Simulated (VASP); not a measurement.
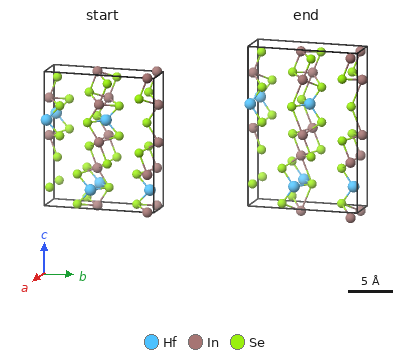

The structure of a crystal of HfIn2Se5 (a generated structure, set up in Cmcm) before (left) and after (right) a relaxation, at one scale.

A ball-and-stick model of the conventional cell (2 times the calculation's cell) (origin shifted), seen from a free direction. Lengths and directions refer to the drawn axes.

The run lets cell and atoms move.

Computed with Kohn-Sham DFT of a periodic cell, PBE, VASP PAW PBE potentials, recommended (VASP 6.6.1).

Input
```
  PREC = Normal
  ENCUT = 520
  EDIFF = 1E-4
  ISMEAR = 0
  SIGMA = 0.15
  LREAL = Auto
  LASPH = T
  NELM = 60
  ALGO = Fast
  ISIF = 3
  LWAVE = F
  LCHARG = F
  GGA = PE
  IBRION = 2
  NSW = 24
  EDIFFG = -0.08
  KPAR = 2
```

Launched with:
```bash
cat potpaw_PBE.64/Hf_pv/POTCAR potpaw_PBE.64/In_d/POTCAR potpaw_PBE.64/Se/POTCAR > POTCAR
mpirun -np 2 vasp_std > vasp.out
```

Describe what moved and what it gained.

The relaxation stopped without meeting its thresholds, so the last structure isn't shown to be converged. The largest moves relative to the cell, 0.63 Å, are those of In atoms. By element the largest moves are In 0.63 Å, Se 0.15 Å, Hf 0.01 Å. Cell: a 3.850 → 3.992 Å (+3.7 %), b 13.200 → 13.177 Å (−0.2 %), c 15.900 → 18.908 Å (+18.9 %). Volume +23.1 %. Near-neighbour distances that change, for instance: In–Se 2.630 → 3.538 Å, Hf–In 2.955 → 3.845 Å, In–Se 2.710 → 2.874 Å, Hf–Se 2.388 → 2.524 Å. Bond angles that change, for instance: Hf–Se–In 70.5° → 90.6°, Se–In–Se 84.4° → 99.7°, Se–Hf–Se 96.5° → 110.8°. The space group stays Cmcm (No. 63). After 23 geometry steps the energy has fallen by 386 meV per atom. Largest force component: 3.8 eV/Å at the start, 0.089 eV/Å at the end. Pressure: 11.31 GPa at the start and −0.08 GPa at the end. The volume changes by over a tenth within one run on a fixed set of plane waves, so the end point should be relaxed again from the new cell.

Run time: the PBE cell relaxation behind this (16 atoms in its input) lasted 23 min of wall time on 2 MPI ranks of Intel Xeon Platinum 8559C (Emerald Rapids). The host was shared with other jobs, which can slow a run.
